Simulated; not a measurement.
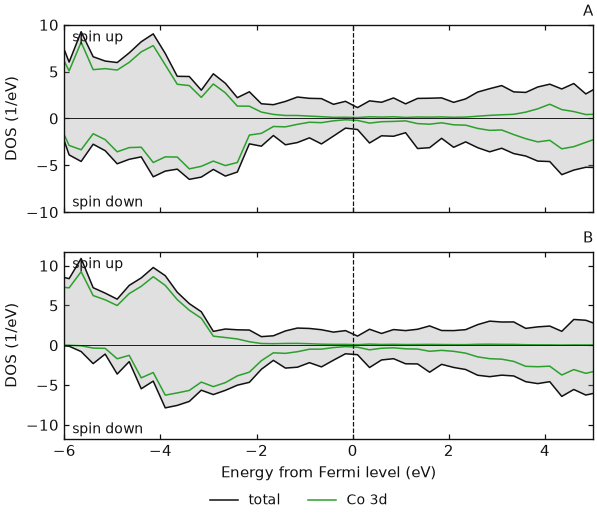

Spin-resolved densities of states of SrYGa2Co5H2 (interface cell), 11 atoms in the cell, in two magnetic states on the same cell (spin down negative; each from its own Fermi level). Method: DFT with r2SCAN, PAW plane waves, Ueff = 4.84 eV on Co d, spin-polarised, 5×5×2 k mesh, 500 eV cutoff, cold smearing of 0.27 eV.

Q: Which panel is which state: ferrimagnetic and ferromagnetic?

A: A is ferrimagnetic (net moment 5.8 μB, local moments 10.4 μB in all, metal); B is ferromagnetic (net moment 9.8 μB, local moments 10.5 μB in all, metal). Unequal spin channels mark a net moment; equal ones mean that moments cancel or are absent.

Q: Which of these states is lowest in energy?

A: The two lowest lie within 1 meV an atom, the ferrimagnetic one lower, which is too close to call at this level.

The atoms aren't at rest in this cell (largest force 4.3 eV/Å), so the relaxed material can differ.

Of two timed runs behind this (inputs of 11 atoms), the shorter took 4.4 min of wall time and the longer 10 min, on 2 threads (processor not recorded). The program was a development build.
